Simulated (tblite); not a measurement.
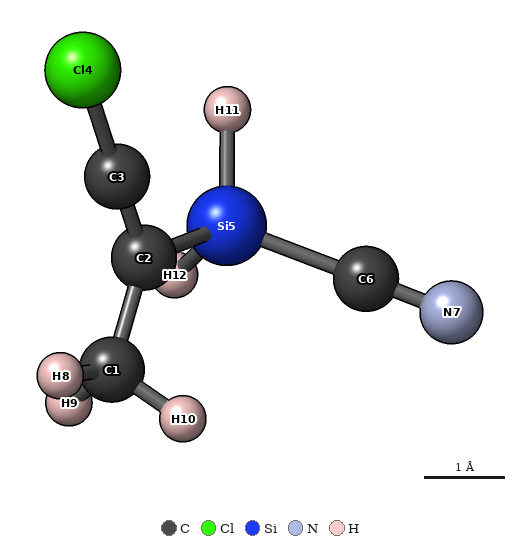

Fig. 1: The input geometry (ball-and-stick view, seen at a tilt; atoms are numbered from 1 in the order of the input). Bond lengths as drawn: C–C 1.32 to 1.49 Å, C–Cl 1.75 Å, C–H 1.09 to 1.10 Å, C–N 1.16 Å, C–Si 1.84 to 1.89 Å and H–Si 1.48 to 1.49 Å.

Geometry relaxation, with input and output: C4H5ClNSi (part 1 of 2)

- system: C4H5ClNSi, multiplicity 2
- method: GFN2-xTB geometry optimisation, gas phase (tblite 0.8.0)

It belongs to a series of runs on one base structure; here: H removed from sp2 C.

## Input
```
{"job": {"kind": "relax", "xc": "GFN2-xTB", "basis": "xTB"}, "charge": 0, "multiplicity": 2}
C      1.076900     0.389400    -1.189900
C      0.636100    -0.007300     0.175400
C      1.359700     0.156800     1.264900
Cl     2.316700     0.404300     2.705400
Si    -1.019300    -0.785800     0.413800
C     -2.419200     0.441100     0.115100
N     -3.270200     1.206300    -0.077000
H      2.094800     0.797300    -1.180500
H      1.061200    -0.465500    -1.873300
H      0.408000     1.170500    -1.587500
H     -1.119800    -1.389800     1.761800
H     -1.123700    -1.918000    -0.554300
```

The first line tells a small driver script what to run in tblite; the rest is the geometry in Å.

Run as:
```bash
OMP_NUM_THREADS=1 python <driver script> task.json out
```

## What the program printed
```
step      E/eV     max force
  0    -547.85860    3.014
  1    -548.03378    4.316
  2    -548.06524    3.011
  3    -548.16682    0.683
  4    -548.17473    0.521
  5    -548.18495    0.537
  6    -548.20613    0.401
  7    -548.21620    0.438
  8    -548.23371    0.392
  9    -548.24914    0.475
 10    -548.26837    0.403
 11    -548.28779    0.467
 12    -548.30631    0.414
 13    -548.32282    0.381
 14    -548.34200    0.399
 15    -548.36047    0.367
 16    -548.37711    0.395
 17    -548.39169    0.401
 18    -548.40691    0.334
 19    -548.42356    0.328
 20    -548.43460    0.248
 21    -548.44486    0.309
 22    -548.45425    0.297
 23    -548.46311    0.242
 24    -548.46952    0.226
 25    -548.47445    0.171
 26    -548.47854    0.151
 27    -548.48181    0.160
 28    -548.48425    0.143
 29    -548.48621    0.151
 30    -548.48838    0.129
 31    -548.49077    0.141
 32    -548.49268    0.102
 33    -548.49385    0.093
 34    -548.49496    0.101
 35    -548.49634    0.124
 36    -548.49754    0.088
 37    -548.49813    0.073
 38    -548.49841    0.062
 39    -548.49877    0.074
 40    -548.49935    0.102
 41    -548.50008    0.096
 42    -548.50069    0.059
 43    -548.50108    0.050
 44    -548.50138    0.058
 45    -548.50171    0.066
 46    -548.50197    0.042
 47    -548.50208    0.024
 48    -548.50213    0.020
 49    -548.50218    0.028
 50    -548.50226    0.034
 51    -548.50234    0.027
 52    -548.50239    0.023
 53    -548.50244    0.021
 54    -548.50248    0.021
 55    -548.50253    0.022
 56    -548.50256    0.017
 57    -548.50259    0.020
 58    -548.50262    0.025
 59    -548.50269    0.036
 60    -548.50281    0.052
 61    -548.50299    0.059
 62    -548.50315    0.039
 63    -548.50324    0.029
 64    -548.50330    0.028
 65    -548.50339    0.041
 66    -548.50358    0.064
 67    -548.50387    0.073
 68    -548.50412    0.054
 69    -548.50426    0.031
 70    -548.50434    0.021
 71    -548.50440    0.028
 72    -548.50447    0.036
 73    -548.50452    0.020
 74    -548.50456    0.014
 75    -548.50458    0.016
 76    -548.50463    0.025
 77    -548.50471    0.045
 78    -548.50480    0.034
 79    -548.50487    0.042
 80    -548.50492    0.021
 81    -548.50495    0.018
 82    -548.50498    0.023
 83    -548.50506    0.036
 84    -548.50517    0.042
 85    -548.50528    0.031
 86    -548.50538    0.028
 87    -548.50548    0.030
 88    -548.50561    0.035
 89    -548.50584    0.048
 90    -548.50618    0.060
 91    -548.50648    0.050
 92    -548.50662    0.019
 93    -548.50665    0.044
 94    -548.50668    0.009
```

## Trajectory as extended XYZ (Å, eV, eV/Å), 18 of the 95 frames kept, from step=0 to step=94
```
12
Properties=species:S:1:pos:R:3:forces:R:3 step=0 energy=-547.85860
C     1.0769    0.3894   -1.1899    0.3150   0.4920  -0.8210
C     0.6361   -0.0073    0.1754    2.0810   0.8010   2.0280
C     1.3597    0.1568    1.2649    0.5010   0.2180   0.6100
Cl    2.3167    0.4043    2.7054   -1.4100  -0.3870  -2.1630
Si   -1.0193   -0.7858    0.4138   -1.4740  -1.2180   0.1620
C    -2.4192    0.4411    0.1151   -0.8220   0.7400  -0.2390
N    -3.2702    1.2063   -0.0770    1.2330  -1.0890   0.2800
H     2.0948    0.7973   -1.1805   -0.2420  -0.1130   0.0420
H     1.0612   -0.4655   -1.8733   -0.1040   0.1360   0.1370
H     0.4080    1.1705   -1.5875    0.1660  -0.3410   0.1000
H    -1.1198   -1.3898    1.7618   -0.0940   0.3350  -0.2220
H    -1.1237   -1.9180   -0.5543   -0.1500   0.4270   0.0850
12
Properties=species:S:1:pos:R:3:forces:R:3 step=6 energy=-548.20613
C     1.0900    0.4011   -1.1751   -0.0160   0.0580  -0.2740
C     0.6713    0.0195    0.2285    0.0210   0.0170  -0.0700
C     1.4083    0.1878    1.2622    0.1440   0.1250  -0.2530
Cl    2.2563    0.3830    2.6233    0.0990  -0.0160   0.3880
Si   -1.0482   -0.8276    0.4132   -0.0290  -0.2240   0.0840
C    -2.4047    0.4104    0.1137    0.1890  -0.1890   0.0230
N    -3.2313    1.1836   -0.0701   -0.1040   0.1300  -0.0340
H     2.1035    0.8037   -1.1936   -0.1270  -0.0440   0.0670
H     1.0463   -0.4581   -1.8446   -0.0010  -0.0480   0.1170
H     0.4081    1.1505   -1.5756   -0.0160   0.0350   0.0650
H    -1.1463   -1.3593    1.7742   -0.0810   0.1040  -0.0260
H    -1.1522   -1.8953   -0.5819   -0.0780   0.0530  -0.0880
12
Properties=species:S:1:pos:R:3:forces:R:3 step=11 energy=-548.28779
C     1.0703    0.4094   -1.1827   -0.1510  -0.1220   0.2640
C     0.6850    0.0335    0.2425    0.0580  -0.1200   0.0220
C     1.5456    0.2841    1.1670    0.3030   0.1140   0.2170
Cl    2.2031    0.3437    2.6779   -0.4120  -0.1440  -0.1380
Si   -1.0302   -0.8969    0.4218    0.2240   0.4020  -0.0800
C    -2.3710    0.3563    0.1100    0.0430   0.1310   0.0070
N    -3.1726    1.1582   -0.0655   -0.0230  -0.0090  -0.0270
H     2.0839    0.8055   -1.1934   -0.1090  -0.0030  -0.0850
H     1.0275   -0.4856   -1.7943   -0.0470   0.0470  -0.2170
H     0.3835    1.1618   -1.5581   -0.0470  -0.0430  -0.1250
H    -1.2104   -1.3022    1.8071    0.0450  -0.1680   0.0600
H    -1.2133   -1.8684   -0.6583    0.1150  -0.0840   0.1030
12
Properties=species:S:1:pos:R:3:forces:R:3 step=17 energy=-548.39169
C     1.0371    0.3841   -1.1776    0.0830   0.0820  -0.1980
C     0.7448    0.0202    0.2596    0.1970   0.2310  -0.2250
C     1.6577    0.3385    1.1273   -0.2370  -0.2080   0.2270
Cl    2.0204    0.2624    2.7398   -0.1590  -0.0530  -0.0430
Si   -0.9668   -0.8295    0.4443   -0.1430  -0.0920   0.0640
C    -2.3265    0.4134    0.1125   -0.0780   0.1690  -0.0040
N    -3.1807    1.1564   -0.0808    0.2430  -0.1730   0.0300
H     2.0301    0.8037   -1.2338    0.2620   0.1040  -0.1160
H     0.9871   -0.4644   -1.8448   -0.0120  -0.3720  -0.0070
H     0.3465    1.1174   -1.5693   -0.3110   0.2340   0.0960
H    -1.1928   -1.3449    1.7861    0.0400   0.0060   0.1530
H    -1.1558   -1.8580   -0.5891    0.1140   0.0730   0.0240
12
Properties=species:S:1:pos:R:3:forces:R:3 step=22 energy=-548.45425
C     1.0436    0.3949   -1.2236   -0.0640  -0.0130   0.0840
C     0.7785    0.0507    0.2228   -0.0030  -0.0260  -0.0010
C     1.6610    0.3179    1.1341   -0.0900  -0.0510   0.0800
Cl    1.8669    0.1967    2.7733   -0.0790  -0.0440  -0.0200
Si   -0.9417   -0.8001    0.4789    0.0790  -0.1940   0.0590
C    -2.2836    0.4468    0.1265    0.0060  -0.0890   0.0560
N    -3.1599    1.1522   -0.0916    0.0350   0.0920  -0.0210
H     2.0436    0.8246   -1.3139   -0.2560  -0.0430  -0.1440
H     0.9620   -0.4962   -1.8512    0.0680   0.1490   0.0710
H     0.2858    1.1115   -1.5469    0.1840  -0.0040  -0.1180
H    -1.1649   -1.3615    1.8140    0.0870   0.1760  -0.0200
H    -1.0902   -1.8383   -0.5485    0.0330   0.0490  -0.0260
12
Properties=species:S:1:pos:R:3:forces:R:3 step=28 energy=-548.48425
C     1.0275    0.4012   -1.2325    0.0110   0.0050  -0.0240
C     0.7831    0.0569    0.2138   -0.0370   0.0340  -0.0070
C     1.6402    0.3023    1.1538    0.0240   0.0510   0.0000
Cl    1.7583    0.1402    2.8001   -0.0420  -0.0420  -0.0360
Si   -0.9194   -0.8176    0.4946    0.0350   0.0470  -0.0200
C    -2.2602    0.4286    0.1494    0.0040  -0.0210  -0.0210
N    -3.1050    1.1630   -0.0960   -0.0110   0.0810   0.0060
H     2.0094    0.8385   -1.3868    0.0580   0.0030   0.1240
H     0.9560   -0.4960   -1.8445   -0.0510   0.0130  -0.0390
H     0.2831    1.1187   -1.5757   -0.0490  -0.0580  -0.0030
H    -1.1208   -1.3111    1.8496    0.0700   0.0160   0.0790
H    -1.0511   -1.8255   -0.5517   -0.0130  -0.1300  -0.0570
12
Properties=species:S:1:pos:R:3:forces:R:3 step=33 energy=-548.49385
C     1.0241    0.4042   -1.2381   -0.0290   0.0100   0.0030
C     0.7769    0.0671    0.2078   -0.0270  -0.0430  -0.0040
C     1.6267    0.3102    1.1570   -0.0300   0.0110  -0.0670
Cl    1.7101    0.1069    2.8014   -0.0200  -0.0060  -0.0220
Si   -0.9135   -0.8269    0.4908   -0.0390  -0.0050  -0.0120
C    -2.2576    0.4217    0.1477    0.0240   0.0070  -0.0300
N    -3.0770    1.1873   -0.0917    0.0320  -0.0070   0.0210
H     2.0090    0.8435   -1.3709   -0.0160  -0.0090  -0.0040
H     0.9414   -0.4886   -1.8567    0.0840  -0.0230   0.0330
H     0.2707    1.1057   -1.5924    0.0010   0.0760   0.0380
H    -1.0720   -1.2796    1.8709    0.0350   0.0030  -0.0400
H    -1.0375   -1.8522   -0.5516   -0.0150  -0.0130   0.0830
12
Properties=species:S:1:pos:R:3:forces:R:3 step=39 energy=-548.49877
C     1.0189    0.4088   -1.2416    0.0160   0.0060   0.0100
C     0.7624    0.0615    0.1990    0.0480   0.0300  -0.0300
C     1.6087    0.3136    1.1486   -0.0060  -0.0180   0.0130
Cl    1.6848    0.0918    2.7911   -0.0050   0.0090  -0.0040
Si   -0.9190   -0.8319    0.4865    0.0060  -0.0730   0.0100
C    -2.2514    0.4226    0.1378   -0.0180   0.0260   0.0000
N    -3.0600    1.2044   -0.0847    0.0160  -0.0030  -0.0040
H     2.0059    0.8475   -1.3599   -0.0160   0.0240  -0.0100
H     0.9571   -0.4871   -1.8584   -0.0040   0.0350  -0.0110
H     0.2689    1.1177   -1.5914    0.0240  -0.0160  -0.0140
H    -1.0362   -1.2671    1.8740   -0.0250  -0.0030   0.0030
H    -1.0389   -1.8826   -0.5270   -0.0370  -0.0180   0.0360
12
Properties=species:S:1:pos:R:3:forces:R:3 step=44 energy=-548.50138
C     1.0239    0.4171   -1.2460   -0.0120   0.0150  -0.0170
C     0.7615    0.0600    0.1900   -0.0170  -0.0290   0.0070
C     1.6008    0.3103    1.1461    0.0000   0.0000   0.0110
Cl    1.6652    0.0866    2.7886    0.0020   0.0020   0.0010
Si   -0.9201   -0.8470    0.4873    0.0230   0.0530  -0.0020
C    -2.2417    0.4233    0.1351    0.0270  -0.0400   0.0170
N    -3.0415    1.2152   -0.0834    0.0180  -0.0030  -0.0100
H     2.0049    0.8690   -1.3614    0.0210  -0.0180   0.0170
H     0.9672   -0.4741   -1.8688    0.0180   0.0100  -0.0220
H     0.2754    1.1243   -1.5986   -0.0460   0.0050  -0.0030
H    -1.0301   -1.2642    1.8815   -0.0200   0.0070  -0.0020
H    -1.0643   -1.9210   -0.4964   -0.0130  -0.0010   0.0020
12
Properties=species:S:1:pos:R:3:forces:R:3 step=50 energy=-548.50226
C     1.0233    0.4204   -1.2486   -0.0030  -0.0010   0.0090
C     0.7621    0.0559    0.1873    0.0220  -0.0040  -0.0110
C     1.6000    0.3102    1.1447   -0.0100  -0.0040  -0.0080
Cl    1.6614    0.0862    2.7873    0.0060   0.0000  -0.0020
Si   -0.9154   -0.8488    0.4889   -0.0130  -0.0290   0.0120
C    -2.2349    0.4194    0.1365   -0.0150   0.0250  -0.0090
N    -3.0302    1.2147   -0.0863    0.0160  -0.0120  -0.0040
H     2.0051    0.8737   -1.3574   -0.0130   0.0020   0.0040
H     0.9737   -0.4669   -1.8783    0.0020   0.0110   0.0020
H     0.2696    1.1253   -1.5979   -0.0010  -0.0070   0.0050
H    -1.0372   -1.2615    1.8839    0.0010   0.0080   0.0000
H    -1.0763   -1.9293   -0.4863    0.0090   0.0110   0.0030
```

The GFN2-xTB geometry optimisation behind this (12 atoms in its input) took 0.95 s (wall time) on one thread of Arm Neoverse N1, with a peak memory of 0.18 GiB. The host was shared with other jobs, which can slow a run.
